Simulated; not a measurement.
# Bands of IrCl₃ monolayer along high-symmetry lines in an electric field

IrCl₃ monolayer; a = 6.065 Å in the plane. Calculated with the PBE functional (a plane-wave cutoff of 420 eV and 12 × 12 × 1 k-points). The field stands at right angles to the layer. Each panel has its zero at its own valence-band top.

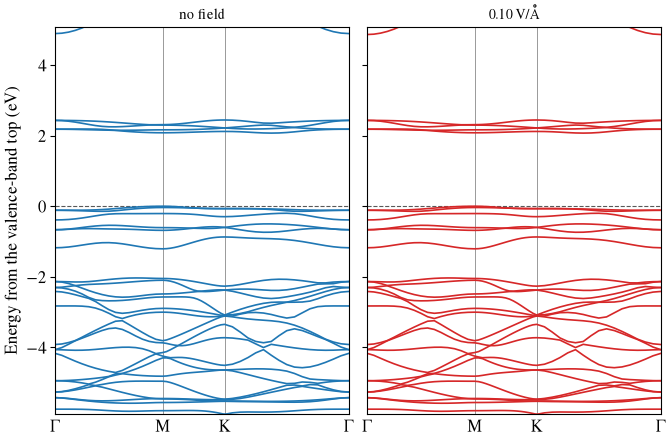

```
   field  gap on the path (eV)  smallest vertical gap (eV)  valence top                               conduction bottom
no field                  2.07                        2.08            M  between K and Γ (about 37 % of the way from K)
0.10 V/Å                  2.07                        2.08            M  between K and Γ (about 37 % of the way from K)
```

The gap on this path changes by less than 0.01 eV. PBE as a rule gives too small a gap, so the measured one is probably larger. Spin–orbit coupling is left out.

Measured cost of the runs behind these results (PBE-D3(BJ), IrCl3, 8 atoms, k-mesh 12×12×1, cutoff 420 eV), all on 2 threads of Intel Xeon Platinum 8559C (Emerald Rapids), shared host:

| run | wall time |
| --- | --- |
| SCF, bands and DOS | 30 s |
| SCF and bands | 30 s |
